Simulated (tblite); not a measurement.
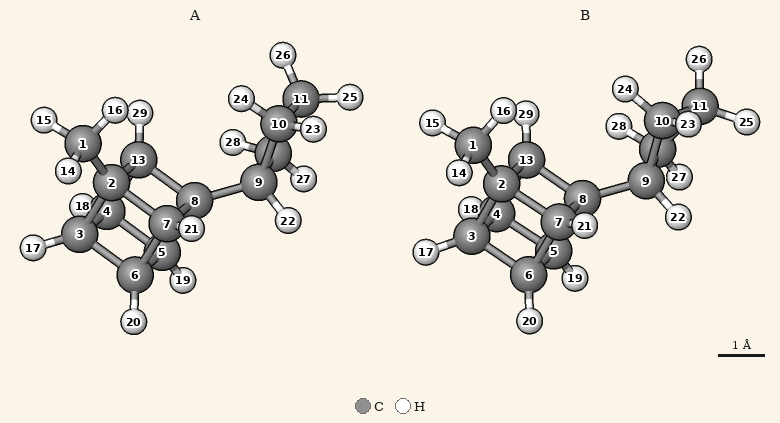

Two geometries of C$_{13}$H$_{16}$, drawn at one scale. One is the start of a relaxation, the other its converged end. A ball-and-stick model, seen from a free direction.

Method: tblite, GFN2-xTB geometry optimisation, gas phase. 

Which one is relaxed?

Answer. Structure A is the relaxed one. The energy falls by 7.07 kcal/mol in 73 geometry steps. The largest move after the best rigid fit is that of an H atom, 0.60 Å. By element the largest moves are H 0.60 Å, C 0.26 Å. Some distances before and after: C–C 1.512 → 1.550 Å, C–C 1.531 → 1.549 Å, C–C 1.482 → 1.497 Å, C–H 1.102 → 1.088 Å. Bond angles that change, for instance: C–C–H 113.5° → 109.3°, C–C–H 116.3° → 112.5°, C–C–C 121.9° → 125.6°.

The GFN2-xTB geometry optimisation behind this (29 atoms in its input) took 0.66 s (wall time) on 2 threads of Intel Xeon 6975P-C, with a peak memory of 0.18 GiB. The host was shared with other jobs.
